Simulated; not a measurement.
# Cd(0001): dipole of the cell against applied field, fitted and tested on a withheld row

System: Cd(0001), 6 Cd in the cell. Cell as run: a = 2.980, b = 2.980, c = 32.051 Å, angles 90.0, 90.0, 60.0°, 6 atoms. From the study “How Cd(0001) screens a field”.

Method: plane-wave DFT, PBE, built-in PAW; screening of a field by a metal slab. The program's warnings: xc potential rough in thin density. The atoms are held at bulk positions with the tabulated experimental lattice constant.

Results; the value marked ? is withheld:

| applied field (V/Å) | dipole of the cell (e·Å) |
| --- | --- |
| -0.2 | -0.1481 |
| -0.1 | ? |
| -0.05 | -0.0370 |
| 0 | 0.0000 |
| 0.05 | 0.0370 |
| 0.1 | 0.0740 |
| 0.2 | 0.1481 |
| 0.4 | 0.2965 |

**Question.** What dipole of the cell should the row at applied field = -0.1 V/Å hold? Fit a suitable law to the other rows.

**Law.** In a weak field the induced dipole is proportional to the field, so the points should lie on a straight line whose intercept is the permanent dipole. In symbols, p = c0 + c1 F, with dipole of the cell in e·Å.

**Fit.** Least squares on 7 rows: the means are 0.0714286 for F and 0.0529286 for the value; the sums about the means are Sxx = 0.219286 and Sxy = 0.162476. So c1 = Sxy/Sxx = 0.740932 and c0 = 0.0529286 − c1 × 0.0714286 = 4.8860e-6.

| applied field (V/Å) | computed | fit | computed − fit |
| --- | --- | --- | --- |
| -0.2 | -0.1481 | -0.14818 | 0.00008 |
| -0.05 | -0.0370 | -0.03704 | 0.00004 |
| 0 | 0.0000 | 0.00000 | 0.00000 |
| 0.05 | 0.0370 | 0.03705 | -0.00005 |
| 0.1 | 0.0740 | 0.07410 | -0.00010 |
| 0.2 | 0.1481 | 0.14819 | -0.00009 |
| 0.4 | 0.2965 | 0.29638 | 0.00012 |

The slope, 0.741 e Å²/V, is the response of the cell; times 14.40 eV Å it is a polarisability volume α of 10.7 Å³. Over the cell's area of 7.691 Å², 4πα/A = 17.4 Å, which in a slab model is d (1 − 1/ε).

**Prediction.** At applied field = -0.1 V/Å the law predicts -0.07409 e·Å. The computed value is -0.0740 e·Å, 0.00009 above the prediction (0.1 % of it). The row lies between fitted rows, so this is an interpolation. The miss is about equal to the rms residual of the fit, 0.00008.

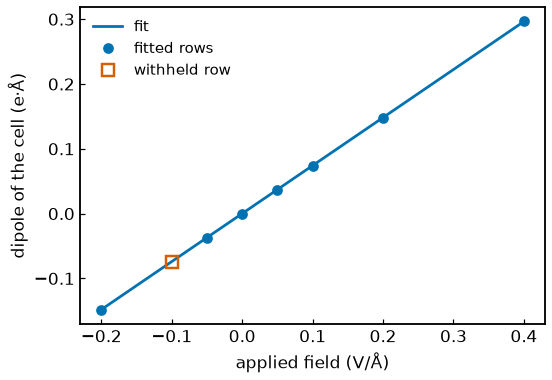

The rows, the fitted law and the withheld row.

Wall times in the study that this comes from, which may hold more runs than are used here (SCF, PBE, Cd, 6 atoms, k-mesh 18×18×1, cutoff 420 eV): 8 runs, 17 to 20 s each, on 4 threads of Arm Neoverse V2, shared host.

[Hosts, paths, dates, database ids (printed as entryN), source tags and the programs' standing remarks are cut or masked in the printed files.]

[Maps of the electrostatic potential energy from the program leave out the sawtooth potential of an applied field or a dipole correction, so their vacuum need not be flat; planar profiles and work functions include it.]
